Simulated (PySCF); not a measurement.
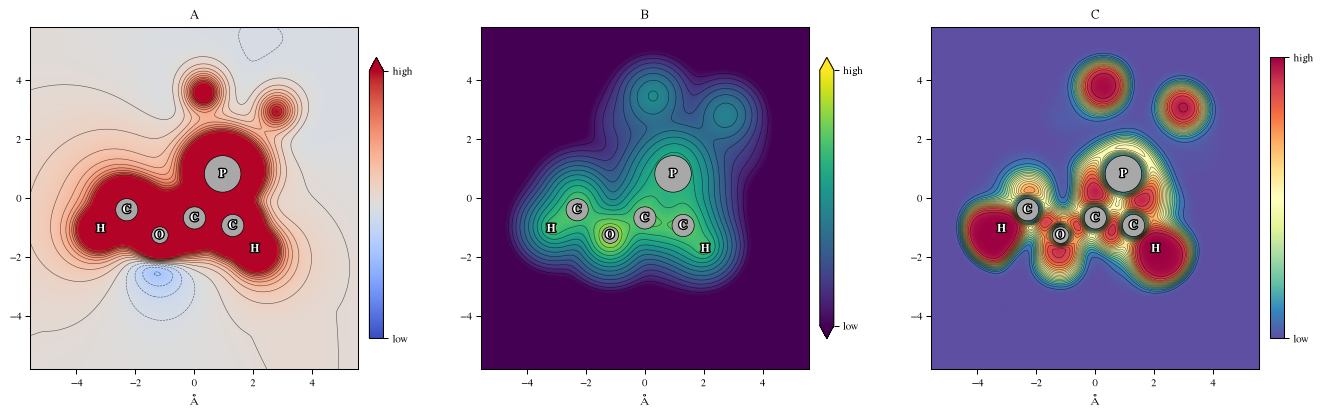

C7H16BOP: 3 fields on the plane of atoms C8, C7 and H23, with unlabelled colour scales. Grey discs cover the atomic cores.

Geometry: PBE0-D3(BJ)/def2-SVP.

Method: PBE0/pcSseg-1, SCF density, gas phase, non-relativistic (PySCF).

> Match the panels to the quantities (electron density, electron localisation function and electrostatic potential).

Panel A: electrostatic potential (strongly positive close to the atoms, with negative regions outside electron-rich atoms). Panel B: electron density. Panel C: electron localisation function. From the grid: C–O (1.31 Å): ρ at the midpoint is about 2.5 e/Å³; the ELF peaks at about 0.90 between the atoms: a polar covalent bond. C–C (1.32 Å): the density is about 2.2 e/Å³ at the midpoint; the ELF peaks at about 0.85 between the atoms: a multiple bond.

Cost: the PBE0/pcSseg-1 NMR shielding run behind this (26 atoms in its input) needed 2.2 min on one thread of Arm Neoverse N1, with a peak memory of 1.4 GiB. The host was shared, so the time is rough.
